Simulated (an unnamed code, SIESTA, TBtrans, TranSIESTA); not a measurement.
**Green-function transport: 2 Zn atoms in a C chain (relaxed at zero bias, lead layers held)**

A study of how the conductance of 2 Zn atoms in a C chain (relaxed at zero bias, lead layers held) changes with the level of theory. The current runs along the third cell vector; the first and last atoms are layers of the leads.

Calculated with SIESTA 5.4.2, the unnamed code, TranSIESTA 5.4.2 and TBtrans 5.4.2; PBE, numerical atomic orbitals (DZP), PseudoDojo norm-conserving files converted to PSML; other levels are named step by step, in the first sound run; inputs show where later runs differ.

## (1) Starting point

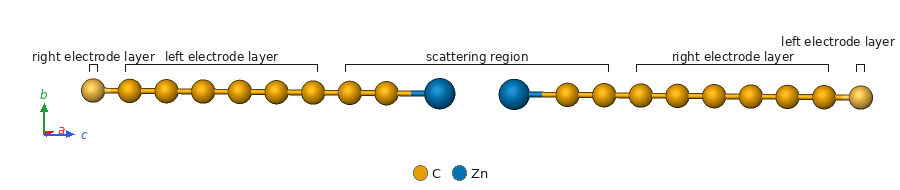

The starting structure, seen from the side, with the c axis across the page (carbon orange, zinc blue). Some periodic images of atoms are drawn too.

The cell holds 18 atoms: 16 C and 2 Zn. Cell: a = 9.000 Å, b = 9.000 Å, c = 25.518 Å, α = 90.0°, β = 90.0°, γ = 90.0°. Regions: left electrode layer, 6 atoms (6 C); scattering region, 6 atoms (4 C and 2 Zn); right electrode layer, 6 atoms (6 C). Vacuum lies along a and b. The structure's axis is c.

## (2) Relaxation with the leads held

Contact distances set the coupling to the leads, so they are relaxed before any transport step; the lead layers are held so that they stay copies of the electrode cell.

Contents of RELAX.fdf:

```
SystemLabel RELAX
NumberOfAtoms 18
NumberOfSpecies 2
%block ChemicalSpeciesLabel
  1 6 C
  2 30 Zn
%endblock ChemicalSpeciesLabel
LatticeConstant 1.0 Ang
%block LatticeVectors
  9.000000 0.000000 0.000000
  0.000000 9.000000 0.000000
  0.000000 0.000000 25.518000
%endblock LatticeVectors
AtomicCoordinatesFormat Ang
%block AtomicCoordinatesAndAtomicSpecies
  4.500000 4.500000 0.640000 1
  4.500000 4.500000 1.920000 1
  4.500000 4.500000 3.200000 1
  4.500000 4.500000 4.480000 1
  4.500000 4.500000 5.760000 1
  4.500000 4.500000 7.040000 1
  4.500000 4.500000 8.320000 1
  4.500000 4.500000 9.600000 1
  4.500000 4.500000 11.459000 2
  4.500000 4.500000 14.059000 2
  4.500000 4.500000 15.918000 1
  4.500000 4.500000 17.198000 1
  4.500000 4.500000 18.478000 1
  4.500000 4.500000 19.758000 1
  4.500000 4.500000 21.038000 1
  4.500000 4.500000 22.318000 1
  4.500000 4.500000 23.598000 1
  4.500000 4.500000 24.878000 1
%endblock AtomicCoordinatesAndAtomicSpecies
XC.Functional GGA
XC.Authors PBE
PAO.BasisSize DZP
PAO.EnergyShift 0.01 Ry
PAO.SplitNorm 0.15
Mesh.Cutoff 300 Ry
ElectronicTemperature 800 K
Spin non-polarized
MaxSCFIterations 100
SCF.MustConverge false
SCF.DM.Tolerance 0.0002
SCF.H.Tolerance 0.002 eV
SCF.Mixer.Method Pulay
SCF.Mixer.Weight 0.1
SCF.Mixer.History 10
WriteMullikenPop 1
%block kgrid.MonkhorstPack
  1 0 0 0.0
  0 1 0 0.0
  0 0 4 0.0
%endblock kgrid.MonkhorstPack
MD.TypeOfRun Broyden
MD.Steps 40
MD.MaxForceTol 0.05 eV/Ang
MD.MaxDispl 0.15 Ang
Geometry.Must.Converge false
WriteForces true
WriteMDXmol true
%block Geometry.Constraints
  atom [1 -- 6]
  atom [13 -- 18]
%endblock Geometry.Constraints
```

Started as:

```bash
OMP_NUM_THREADS=1 mpirun -n 2 siesta RELAX.fdf > relax.out
```

Numbers of over 12 decimals in the logs are rounded to 6 here.

The program printed:

```text
[set-up: chosen lines alone; mixer, timer, moment and ruler lines and repeats of a warning are left out throughout]
                           *  WELCOME TO SIESTA  *
reinit: Reading from file RELAX.fdf
reinit: System Label: RELAX
Semicore shell(s) with  8 electrons included in the valence for Zn
%block PAO.Basis                 # Define Basis set
# WARNING: This information might be incomplete!
C                     2                    # Species label, number of l-shells
 n=2   0   2                         # n, l, Nzeta
   4.484      3.048
   1.000      1.000
 n=2   1   2 P   1                   # n, l, Nzeta, Polarization, NzetaPol
   5.436      3.692
   1.000      1.000
Zn                    5                    # Species label, number of l-shells
 n=3   0   1                         # n, l, Nzeta
   2.063
   1.000
 n=4   0   2                         # n, l, Nzeta
   5.524      3.917
   1.000      1.000
 n=3   1   1                         # n, l, Nzeta
   2.281
   1.000
 n=4   1   1                         # n, l, Nzeta
   5.524
   1.000
 n=3   2   2                         # n, l, Nzeta
   3.525      2.132
   1.000      1.000
%endblock PAO.Basis
siesta: System type = chain
initatomlists: Number of atoms, orbitals, and projectors:     18   246   164
redata: Spin configuration                          = none
redata: Mesh Cutoff                                 =   300.0000 Ry
redata: Max. number of SCF Iter                     =      100
Total number of electrons:   104.000000
siesta: k-grid: Number of k-points = 3
  [ 1 -- 6 ]
  [ 13 -- 18 ]
                        Begin Broyden opt. move =      0
Attempting to read DM from file... Failed...
InitMesh: MESH = 96 x 96 x 270 = 2488320
InitMesh: Mesh cutoff (required, used) =   300.000   309.411 Ry
[...]
iscf     Eharris(eV)        E_KS(eV)     FreeEng(eV)     dDmax    Ef(eV) dHmax(eV)
   scf:    1    -8769.190271   -12236.683338   -12236.944626  1.994887 -1.240273237.222954
   scf:    2   -11150.404939   -13394.040846   -13394.156478  4.428648 -4.822751 86.692632
   scf:    3   -14090.688534   -13956.867782   -13956.871279  3.745195 -4.670872 15.067824
   scf:    4   -13967.062926   -13962.688950   -13962.691272  0.062060 -4.609623 10.408381
   scf:    5   -13966.521266   -13965.075441   -13965.077281  0.075220 -4.521548  5.962161
   scf:    6   -13966.255350   -13965.794740   -13965.796398  0.140836 -4.334675  1.235826
   scf:    7   -13965.602824   -13965.797004   -13965.798692  0.079740 -4.226330  2.156026
   scf:    8   -13965.913016   -13965.862711   -13965.864389  0.028194 -4.252445  1.136471
   scf:    9   -13965.895917   -13965.886053   -13965.887737  0.014814 -4.250132  0.442372
   scf:   10   -13965.889173   -13965.888034   -13965.889719  0.008015 -4.255783  0.157127
   scf:   11   -13965.888032   -13965.888541   -13965.890229  0.010729 -4.262340  0.163891
   scf:   12   -13965.889283   -13965.889006   -13965.890694  0.003199 -4.267750  0.077026
[... 39 or more further cycles, with the geometry moves between them ...]
   scf:    5   -13966.403846   -13966.403597   -13966.404680  0.003528 -4.272682  0.043451
   scf:    6   -13966.403673   -13966.403652   -13966.404739  0.001646 -4.272017  0.012258
   scf:    7   -13966.403672   -13966.403669   -13966.404756  0.000554 -4.272532  0.007642
   scf:    8   -13966.403677   -13966.403674   -13966.404762  0.000534 -4.273277  0.001793
   scf:    9   -13966.403675   -13966.403674   -13966.404762  0.000082 -4.273457  0.001350
SCF Convergence by DM+H criterion
max |DM_out - DM_in|         :     0.0000815386
max |H_out - H_in|      (eV) :     0.0013496771
SCF cycle converged after 9 iterations
[...]
siesta: E_KS(eV) =           -13966.4037
[...]
Max    0.097132    constrained
[...]
Begin Broyden opt. move =      5
[...]
InitMesh: MESH = 96 x 96 x 270 = 2488320
InitMesh: Mesh cutoff (required, used) =   300.000   309.411 Ry
[...]
iscf     Eharris(eV)        E_KS(eV)     FreeEng(eV)     dDmax    Ef(eV) dHmax(eV)
   scf:    1   -13966.307693   -13966.400444   -13966.401521  0.005151 -4.277919  0.186271
   scf:    2   -13965.893804   -13966.240215   -13966.241304  0.014975 -4.274641  1.472577
   scf:    3   -13966.421261   -13966.403841   -13966.404922  0.013244 -4.276838  0.081428
   scf:    4   -13966.404032   -13966.403995   -13966.405078  0.001365 -4.275419  0.022300
   scf:    5   -13966.404024   -13966.404014   -13966.405099  0.000704 -4.275073  0.005757
   scf:    6   -13966.404016   -13966.404016   -13966.405100  0.000160 -4.275072  0.002916
   scf:    7   -13966.404016   -13966.404016   -13966.405100  0.000065 -4.275146  0.001389
SCF Convergence by DM+H criterion
max |DM_out - DM_in|         :     0.0000650515
max |H_out - H_in|      (eV) :     0.0013891310
SCF cycle converged after 7 iterations
[...]
siesta: E_KS(eV) =           -13966.4040
[...]
Max    0.026269    constrained
[...]
outcoor: Relaxed atomic coordinates (Ang):
[...]
siesta: Final energy (eV):
siesta:  Band Struct. =   -2583.930852
siesta:       Kinetic =    6777.786814
siesta:       Hartree =   13359.381627
siesta:         Edftu =       0.000000
siesta:       Eso     =       0.000000
siesta:    Ext. field =       0.000000
siesta:         Exch. =   -1996.350010
siesta:         Corr. =    -138.199858
siesta:     Bulk bias =       0.000000
siesta:   Exch.-corr. =   -2134.549868
siesta:  Ion-electron =  -33711.262535
siesta:       Ion-ion =    1742.239946
siesta:       Ekinion =       0.000000
siesta: D3 dispersion =       0.000000
siesta:         Total =  -13966.404016
siesta:         Fermi =      -4.275146
siesta: Atomic forces (eV/Ang):
siesta:      1    0.000000   -0.000000    2.395992
siesta:      2   -0.000000    0.000000   -2.500044
siesta:      3    0.000000   -0.000000    2.739355
siesta:      4   -0.000000    0.000000   -3.197640
siesta:      5    0.000000   -0.000000    3.960246
siesta:      6   -0.000000    0.000000    0.316158
siesta:      7    0.000000   -0.000000    0.026269
siesta:      8   -0.000000    0.000000   -0.021112
siesta:      9   -0.000001    0.000001   -0.009773
siesta:     10   -0.000000   -0.000000    0.010118
siesta:     11    0.000000   -0.000000    0.017468
siesta:     12   -0.000000    0.000000   -0.022034
siesta:     13    0.000000    0.000000   -0.316722
siesta:     14   -0.000000   -0.000000   -3.960673
siesta:     15    0.000000    0.000000    3.197870
siesta:     16   -0.000000    0.000000   -2.739510
siesta:     17    0.000000   -0.000000    2.500082
siesta:     18   -0.000000    0.000000   -2.396052
siesta: ----------------------------------------
siesta:    Tot   -0.000001    0.000001   -0.000002
[...]
WARNING: BASIS_ENTHALPY and BASIS_HARRIS_ENTHALPY files are deprecated. They will be removed in future releases.
[...]
Mulliken Atomic Populations:
Atom #   charge [q] valence [e]  Species
     1    -0.004535    4.004535  C
     2    -0.004092    4.004092  C
     3    -0.008572    4.008572  C
     4    -0.009893    4.009893  C
     5    -0.026867    4.026867  C
     6    -0.025261    4.025261  C
     7     0.003864    3.996136  C
     8    -0.458829    4.458829  C
     9     0.534177   19.465823  Zn
    10     0.534174   19.465826  Zn
    11    -0.458816    4.458816  C
    12     0.003866    3.996134  C
    13    -0.025257    4.025257  C
    14    -0.026867    4.026867  C
    15    -0.009891    4.009891  C
    16    -0.008573    4.008573  C
    17    -0.004090    4.004090  C
    18    -0.004536    4.004536  C
--------------------
 Total     0.000000
[...]
Job completed
Job completed
```

Step by step:

| step | energy less that of the first step (eV) |
| --- | --- |
| 1 | 0.0000 |
| 2 | 0.5799 |
| 3 | -0.4077 |
| 4 | -0.4971 |
| 5 | -0.5146 |

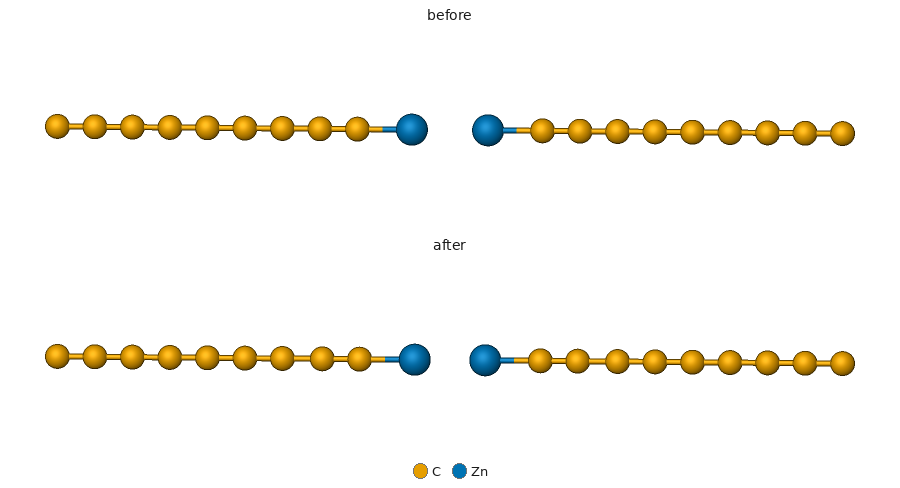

The structure before and after the relaxation, drawn at the same scale.

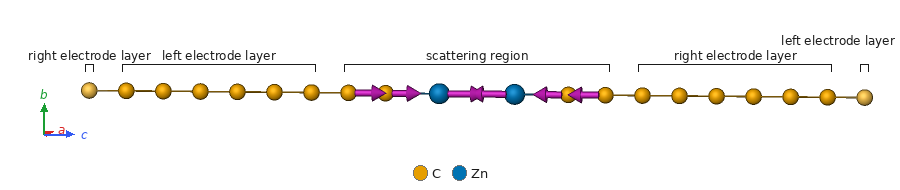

Displacements in the relaxation, exaggerated; the longest in the cell stands for 0.10 Å. Some periodic images of atoms are drawn too.

The atoms that moved most (Å):

| atom | dx | dy | dz | length |
| --- | --- | --- | --- | --- |
| Zn10 | 0.000 | 0.000 | -0.096 | 0.096 |
| Zn9 | 0.000 | 0.000 | 0.096 | 0.096 |
| C12 | 0.000 | 0.000 | -0.080 | 0.080 |
| C7 | 0.000 | 0.000 | 0.080 | 0.080 |
| C8 | 0.000 | 0.000 | 0.075 | 0.075 |
| C11 | 0.000 | 0.000 | -0.075 | 0.075 |

Numbers from this step:

* free energy: -13966.4051 eV
* Fermi energy: -4.275 eV
* orbitals: 246
* largest force component on a free atom: 0.02627 eV/Å
* geometry steps: 6

The path lists 5 of the run's 6 geometries; the energy of the last one is missing from the table. From the first geometry to the last the energy changes by -0.515 eV.

## (3) The same cell by plane waves

This step: PBE, plane waves with PAW; transmission by layers (unnamed code).

Plane waves have no basis tied to the atoms, so this run checks the orbital bases from outside. It uses PAW potentials and a periodic cell whose end atoms stand for the leads. Level: PBE, plane waves with PAW; transmission by layers.

Contents of input.yaml:

```yaml
crystal:
  lattice:
    - [9.0, 0.0, 0.0]
    - [0.0, 9.0, 0.0]
    - [0.0, 0.0, 25.518]
  atoms:
    - { symbol: C, position: [0.5000000001, 0.5000000001, 0.0250803355] }
    - { symbol: C, position: [0.5000000001, 0.5000000001, 0.0752410064] }
    - { symbol: C, position: [0.5000000001, 0.5000000001, 0.1254016773] }
    - { symbol: C, position: [0.5000000001, 0.5000000001, 0.1755623482] }
    - { symbol: C, position: [0.5000000001, 0.5000000001, 0.2257230191] }
    - { symbol: C, position: [0.5000000001, 0.5000000001, 0.27588369] }
    - { symbol: C, position: [0.5, 0.5000000001, 0.3291956446] }
    - { symbol: C, position: [0.5000000001, 0.5000000001, 0.3791419143] }
    - { symbol: Zn, position: [0.5000000008, 0.4999999993, 0.4528106667] }
    - { symbol: Zn, position: [0.5000000006, 0.5000000001, 0.5471892149] }
    - { symbol: C, position: [0.5000000002, 0.5, 0.6208589467] }
    - { symbol: C, position: [0.5000000001, 0.5000000001, 0.6708034721] }
    - { symbol: C, position: [0.5000000001, 0.5000000001, 0.7241163102] }
    - { symbol: C, position: [0.5000000001, 0.5000000001, 0.7742769811] }
    - { symbol: C, position: [0.5000000001, 0.5000000001, 0.824437652] }
    - { symbol: C, position: [0.5000000001, 0.5000000001, 0.8745983229] }
    - { symbol: C, position: [0.5000000001, 0.5000000001, 0.9247589938] }
    - { symbol: C, position: [0.5000000001, 0.5000000001, 0.9749196647] }
kpoints:
  mp_grid: { grid: [1, 1, 3] }
hamiltonian:
  xc: pbe
scf:
  occupations: { method: fermi_dirac, width: 0.05 }
output:
  transmission:
    leads: [[0, 1]]
    e_range: [-2.0, 2.0]
    de: 0.05
    kmesh: [1, 1]
    reduced_basis: true
  write_potential: true
  write_density: true
  volumetric_format: npy
```

Started as:

```bash
dft run input.yaml --threads 2 --pin off --max-ram 4096MiB --backend cpu --events-out ev --progress --plain --runs-dir out
```

The program printed:

```text
Warning: the atoms were moved onto the symmetric positions of the space group found under crystal.symmetry.tolerance 1.0e-5 (fractional; no operation is sought that the atoms, as they stand in a round, miss by more than twice it, and no atom is moved by as much as it), and the run uses the moved positions. Before a round's move an operation carried an atom to 2.24e-5 Å from where it should land, the largest such dist [...]
Engine: dft, aarch64-unknown-linux-gnu
Pseudopotentials: kind: paw
Pseudopotential: C, paw, valence charge 4, recommended cutoff 420 eV (normal), C.paw
Pseudopotential: Zn, paw, valence charge 12, recommended cutoff 420 eV (normal), Zn.paw
Functional definition: PBE
  parameter kappa = 0.804
  parameter beta = 0.066725
  exchange = pbe_x(kappa = kappa, mu = beta*pi^2/3)
  correlation = pbe_c(beta = beta)
Crystal: 18 atoms, lattice volume = 2066.958 Å³
Basis set: ecut = 420 eV, 40433 PW (Γ)
Bands: 62, of which v1, the nominal top of the filled ones, is band 44 counted from 1 (43 counted from 0)
Symmetry: 16 space group operations
Space group: P4/mmm (ITA 123), of the structure as read, at distance tolerance 1.3e-4 Å
k-points: 2 of 3
Non-local potential: C, projectors of the file, l = 0: 2, l = 1: 2, l = 2: 1
Non-local potential: Zn, projectors of the file, l = 0: 2, l = 1: 2, l = 2: 3, l = 3: 1
PAW form: soft (Blöchl's): semilocal exchange-correlation on the pseudo side does not see the compensation charge
PAW one-centre angular grid: C, 110 points (default); XC on 64 Gauss nodes
PAW one-centre angular grid: Zn, 590 points (default); XC on 64 Gauss nodes
Initial density: superposition of atomic densities (neutral atoms: chi_scale 0, normalization atom), corrected by the library's trained network
Initial wavefunctions: pseudopotential atomic-orbital guess
Functional: x = pbe(κ = 0.804, μ = 0.219515), c = pbe(β = 0.066725)
SCF iter   1: F=—  HF=-10634.904420 eV  |F-HF|=—  |Δ(HF+E_count)|=         —  Δρ=3.34e-3  dr2=4.42e-1  ethr=1.77e-3  ⟨swp⟩=7.5  Hψ=641  notcnv=0  defer=8
preconditioner: auto → Resta (q_TF=auto, 1.612 Å⁻¹)  ε∞=1.5  [insulator: Δε(μ)=1.166 eV  Ē_g=11.083 eV  σ=0.050 eV  W_gap=1.00  n_scr=152 (ndim 8)  ℏωp=7.7 eV  f_vac=0.788  D(μ)=0.00/eV (n_scr^D=0)  ε∞_Penn≈1.5  vacuum switching on, ρ_ref=8.9e-3 e/Å³]
SCF iter   2: F=—  HF=-10634.981817 eV  |F-HF|=—  |Δ(HF+E_count)|=   7.74e-2  Δρ=4.08e-3  dr2=1.38e0  ethr=5.02e-4  ⟨swp⟩=2.0  Hψ=194  notcnv=0  defer=24  recentre
SCF iter   3: F=—  HF=-10634.868354 eV  |F-HF|=—  |Δ(HF+E_count)|=   1.13e-1  Δρ=2.23e-3  dr2=3.05e-1  ethr=5.02e-4  ⟨swp⟩=2.0  Hψ=218  notcnv=0  defer=24
SCF iter   4: F=—  HF=-10634.845077 eV  |F-HF|=—  |Δ(HF+E_count)|=   2.33e-2  Δρ=7.99e-4  dr2=1.31e-2  ethr=3.47e-4  ⟨swp⟩=2.0  Hψ=112  notcnv=0  defer=24
SCF iter   5: F=—  HF=-10634.850137 eV  |F-HF|=—  |Δ(HF+E_count)|=   5.06e-3  Δρ=3.45e-4  dr2=2.55e-3  ethr=1.49e-5  ⟨swp⟩=2.0  Hψ=194  notcnv=0  defer=24
SCF iter   6: F=—  HF=-10634.852101 eV  |F-HF|=—  |Δ(HF+E_count)|=   1.96e-3  Δρ=1.30e-4  dr2=3.47e-4  ethr=2.90e-6  ⟨swp⟩=2.0  Hψ=110  notcnv=0  defer=24
SCF iter   7: F=—  HF=-10634.852486 eV  |F-HF|=—  |Δ(HF+E_count)|=   3.85e-4  Δρ=5.24e-5  dr2=7.34e-5  ethr=3.94e-7  ⟨swp⟩=2.0  Hψ=174  notcnv=0  defer=24
SCF iter   8: F=—  HF=-10634.852679 eV  |F-HF|=—  |Δ(HF+E_count)|=   1.93e-4  Δρ=2.03e-5  dr2=7.10e-6  ethr=8.35e-8  ⟨swp⟩=2.0  Hψ=166  notcnv=0  defer=24
SCF iter   9: F=—  HF=-10634.852679 eV  |F-HF|=—  |Δ(HF+E_count)|=   3.42e-8  Δρ=6.34e-6  dr2=4.92e-7  ethr=8.06e-9  ⟨swp⟩=2.0  Hψ=176  notcnv=0  defer=24
SCF iter  10: F=—  HF=-10634.852680 eV  |F-HF|=—  |Δ(HF+E_count)|=   1.25e-6  Δρ=3.10e-6  dr2=1.37e-7  ethr=1.14e-10  ⟨swp⟩=25.5  Hψ=882  notcnv=0
SCF iter  11: F=-10634.852681 eV  HF=-10634.852681 eV  |F-HF|=1.52e-7  |Δ(HF+E_count)|=   7.48e-7  Δρ=1.13e-6  dr2=3.58e-8  ethr=1.14e-10  ⟨swp⟩=10.0  Hψ=438  notcnv=0
SCF 1 converged in 11 iterations: F = -10634.852681 eV  dr2 = 3.58e-8
[...]
transmission: 4 of 36 steps passed
transmission: 8 of 36 steps passed
[...]
transmission: 26 of 36 steps passed
```

It took 18 min on 2 threads; peak memory 3.4 GiB.

The run was cut off at its time limit.

The time given ran out before the run ended, so this step gives no result.

(Continued in part 2 of 4.)

[Logs are printed without paths, hosts, clocks, repeated set-up lines and the standing remarks that a program may print on its own settings, such as how far it seeks lower states.]

[Hosts, paths, dates, database ids (printed as entryN), source tags and the programs' standing remarks are cut or masked in the printed files.]

[The hand estimate by Mott's formula is printed only where it lies within 25 % of the full integral.]
